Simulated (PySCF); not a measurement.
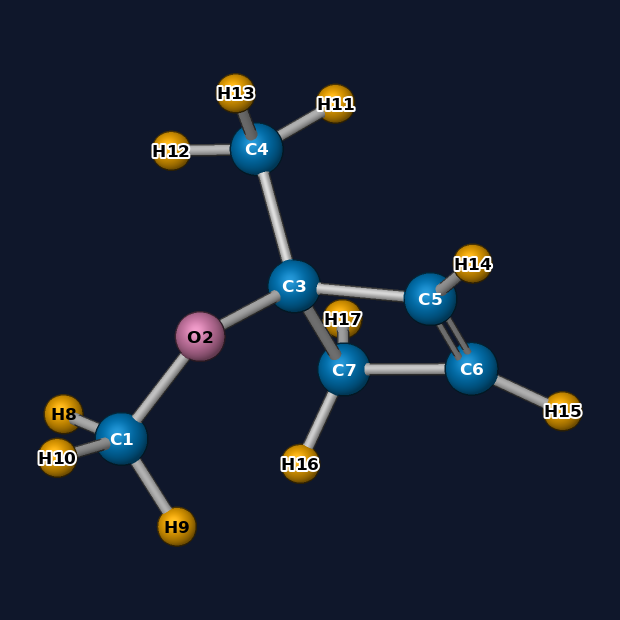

The questions are on isotropic NMR shieldings of the C atoms. Geometry: an image of a reaction path computed with GFN2-xTB, not a minimum. Level of theory: GIAO PBE0/pcSseg-1 NMR shielding, non-relativistic, gas phase (PySCF 2.14.0).

List the isotropic NMR shieldings of the C atoms.

| atom | σ (ppm) |
| --- | --- |
| C1 | 130.8 |
| C3 | 103.2 |
| C4 | 159.0 |
| C5 | 32.0 |
| C6 | 44.4 |
| C7 | 149.4 |

Cost: the PBE0/pcSseg-1 NMR shielding run behind this (17 atoms in its input) took 16 s of wall time on one thread of Intel Xeon Platinum 8559C, with a peak memory of 0.79 GiB. The host was shared with other jobs.
